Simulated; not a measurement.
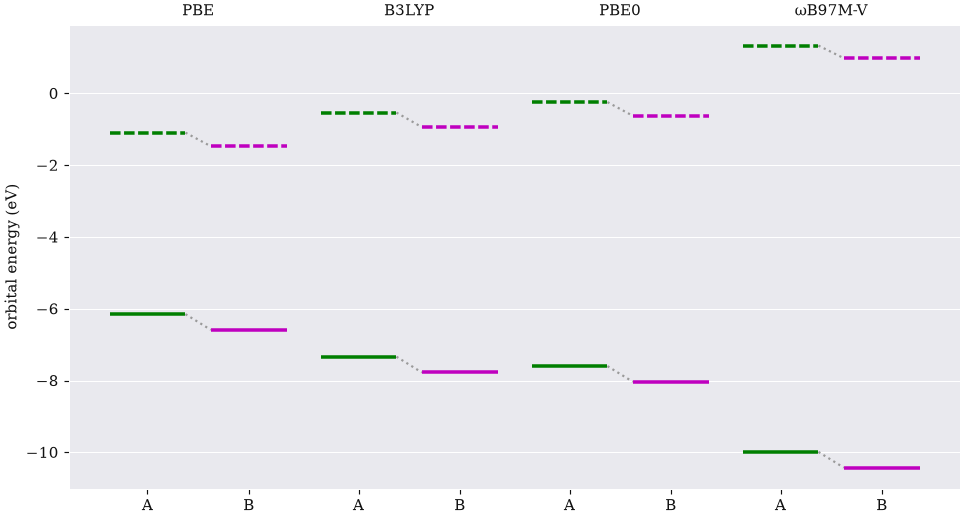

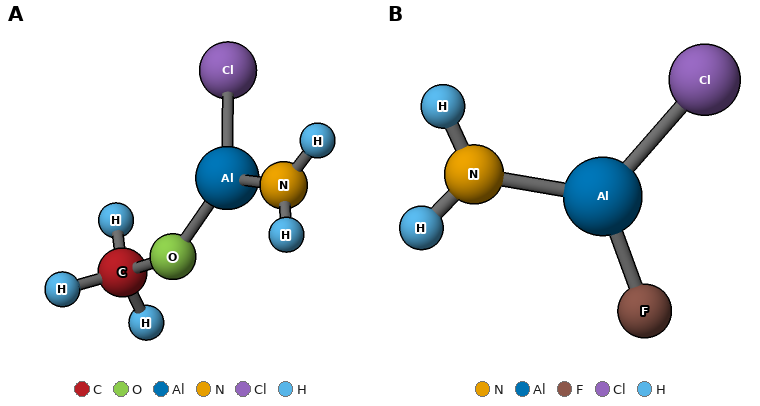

One change: A, CH₅AlClNO (SMILES C[O][Al]([NH2])[Cl]), becomes B, AlNH₂ClF (SMILES [NH2][Al]([F])[Cl]). CH₃O (bound through O) on Al is replaced by F. HOMO (solid) and LUMO (dashed) computed in def2-TZVPP at PBE0-D4/def2-TZVP geometries, both minima by their frequencies, gas phase. Empty levels above zero depend strongly on the basis.

What does the change do to HOMO and LUMO?

Answer. PBE: the HOMO falls by 0.44 eV, the LUMO falls by 0.38 eV, and the separation goes from 5.06 to 5.11 eV. B3LYP: the HOMO falls by 0.44 eV, the LUMO falls by 0.40 eV, and the separation goes from 6.80 to 6.84 eV. PBE0: the HOMO falls by 0.43 eV, the LUMO falls by 0.38 eV, and the separation goes from 7.36 to 7.41 eV. ωB97M-V: the HOMO falls by 0.44 eV, the LUMO falls by 0.35 eV, and the separation goes from 11.32 to 11.41 eV.

Do the functionals agree on the effect?

Answer. They agree on the direction for both levels; the HOMO shift lies between −0.44 and −0.43 eV and the LUMO shift between −0.40 and −0.35 eV, while the separations themselves differ by up to 6.3 eV between functionals.

Known limits of this run: one conformer of each flexible molecule.
